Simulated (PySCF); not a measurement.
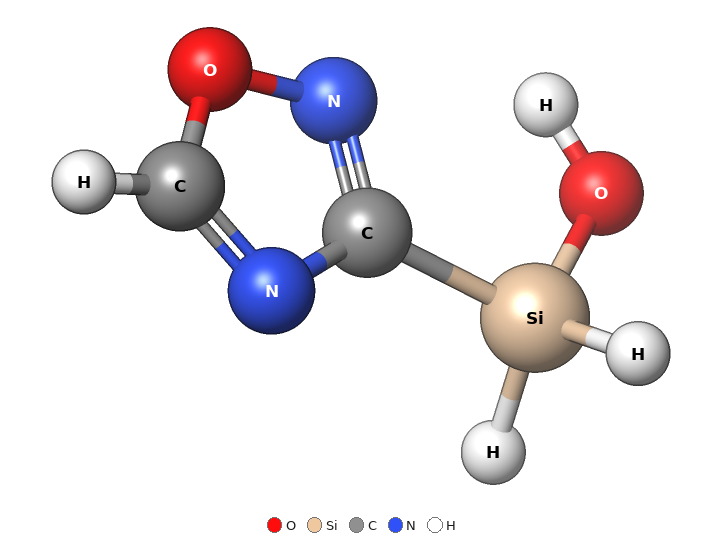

Computed geometry: PBE0-D3(BJ)/def2-SVP optimisation. No frequency run is at hand to confirm it as a minimum. Program: PySCF 2.14.0.

Tabulate HOMO–LUMO gap (eV), dipole (D) at these levels: PBE0/6-311+G(2d,p); PBE0/6-31G*; PBE0/IGLO-III; PBE0/aug-cc-pVDZ; PBE0/cc-pVDZ; PBE0/cc-pVTZ; PBE0/def2-SVP; PBE0/def2-TZVP; PBE0/pcSseg-0; PBE0/pcSseg-2.

```csv
level,HOMO–LUMO gap (eV),dipole (D)
"PBE0/6-311+G(2d,p)",7.58,2.16
PBE0/6-31G*,7.70,2.23
PBE0/IGLO-III,7.59,2.09
PBE0/aug-cc-pVDZ,7.56,2.10
PBE0/cc-pVDZ,7.65,2.06
PBE0/cc-pVTZ,7.63,2.08
PBE0/def2-SVP,7.54,2.13
PBE0/def2-TZVP,7.61,2.13
PBE0/pcSseg-0,6.94,2.57
PBE0/pcSseg-2,7.59,2.18
```

Cost: 10 timed runs behind this (inputs of 11 atoms) took 6.6 to 65 s of wall time each (median 31 s), on one thread of Arm Neoverse V1. The hosts were shared with other jobs.
